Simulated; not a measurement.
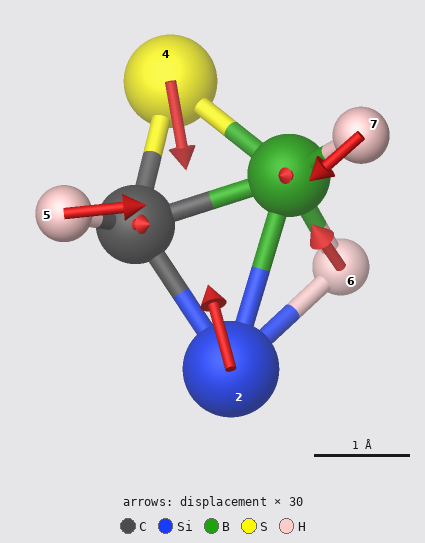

A relaxation of CH₃BSSi. The starting structure is drawn; red arrows show the displacements, magnified 30 times. The two geometries are superimposed by the best rigid fit.

A ball-and-stick model, seen at a tilt.



Computed with RKS PBE0-D4/def2-TZVP.

The input:
```yaml
crystal:
  periodic: [false, false, false]
  atoms:
    - {symbol: C, position_ang: [-0.943024, -0.186193, -0.021529]}
    - {symbol: Si, position_ang: [-0.506593, 1.358381, -0.892450]}
    - {symbol: B, position_ang: [0.734042, -0.011243, 0.163178]}
    - {symbol: S, position_ang: [-0.250068, -0.816327, 1.502090]}
    - {symbol: H, position_ang: [-1.464042, -0.945452, -0.639867]}
    - {symbol: H, position_ang: [0.789605, 1.317123, 0.305251]}
    - {symbol: H, position_ang: [1.724009, -0.465106, -0.365640]}
basis:
  gaussian: {orbitals: def2-TZVP}
hamiltonian: {xc: pbe0, dispersion: d4}
relax: {f_tol: 0.005, max_steps: 200}
```

Run as
```bash
dft run in.yaml --threads 2 --pin off --events-out ev --progress --plain --max-ram 4352MiB
```

What happened in the run?

The energy falls by 0.041 eV in 4 geometry steps. Largest force component: 0.71 eV/Å at the start, 0.0039 eV/Å at the end. The atom that moves furthest after the best rigid fit is Si2 (0.034 Å). By element the largest moves are Si 0.034 Å, S 0.032 Å, H 0.029 Å, C 0.007 Å, B 0.005 Å. Near-neighbour distances that change, for instance: C1–Si2 1.826 → 1.793 Å, Si2–B3 2.128 → 2.101 Å, Si2–H6 1.765 → 1.743 Å, C1–S4 1.788 → 1.766 Å.

The PBE0-D4/def2-TZVP run behind this (7 atoms in its input) took 14 s of wall time on 2 threads of Intel Xeon Platinum 8488C. The host was shared with other jobs. The program was a development build.
